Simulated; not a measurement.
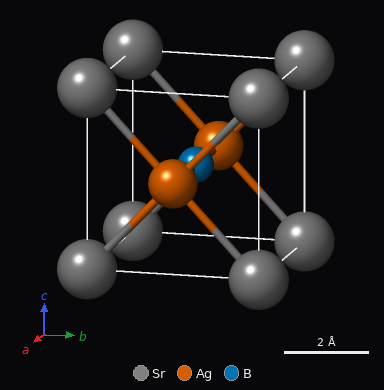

Structure drawing (ball-and-stick), viewed slightly off an axis. Atoms at the boundary of the conventional unit cell (the box) are drawn once for each face, edge or corner they touch. Cell: a = 4.20 Å, b = 4.28 Å, c = 4.48 Å, α = 90.00°, β = 90.00°, γ = 90.00°.

Its origin is a random cell made by a generator, so it need not be a real form of the compound. Earlier steps of the study may have refined or changed the cell and positions. An electronic-structure calculation with the program was run on it.

**State composition, symmetry and coordination.**

The stoichiometry is SrAgB. The atoms follow space group Pmmm (No. 47); the Bravais lattice is primitive orthorhombic. It has 3 atoms to the cell (1 Sr, 1 Ag, 1 B). Sr is coordinated by four Ag in a square planar arrangement at about 3.1 Å. Ag is linked to four Sr and two B in a distorted octahedral arrangement (about 3.1 Å to Sr, 2.1 Å to B). B is coordinated by two Ag in a linear arrangement at about 2.1 Å. The bonds build a three-dimensional framework.

Run with DFT PBE, scalar-relativistic, plane waves, PAW and these settings: wavefunction cutoff 420 eV, 12×12×10 k-points, Gaussian smearing of 0.1 eV, no spin polarisation.

**What does the calculation say: metal or gapped?**

A metal: bands cross the Fermi level.

**What are the atomic charges by Bader's partition?**

Sr +1.36 e; Ag -0.86 e; B -0.50 e.

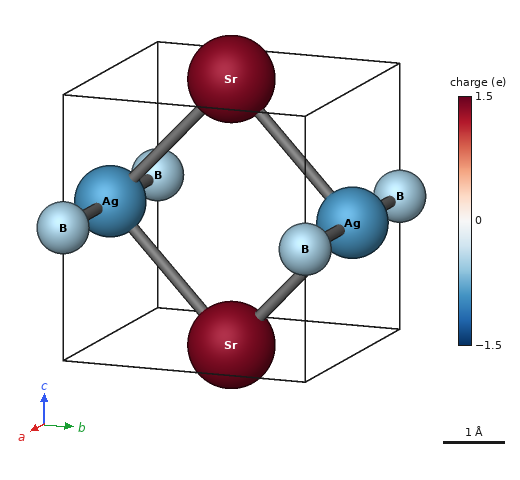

The atoms coloured by those charges. The run's cell of 3 atoms is drawn, so axes and origin can differ from the first picture.

**Are forces and stress small enough to call this relaxed?**

Yes. All forces vanish to within 0.01 eV/Å. The pressure is 0.0 GPa, close to zero.

The PBE single point behind this (3 atoms in its input) needed 93 s of wall time on one thread of Intel Xeon Platinum 8259CL (Skylake/Cascade Lake), with a peak memory of 0.86 GiB. Command: `dft run input.yaml --threads 1 --pin off --max-ram 2560MiB --backend cpu --events-out ev --progress --plain --runs-dir out`. The host was shared, and the program was a development build.
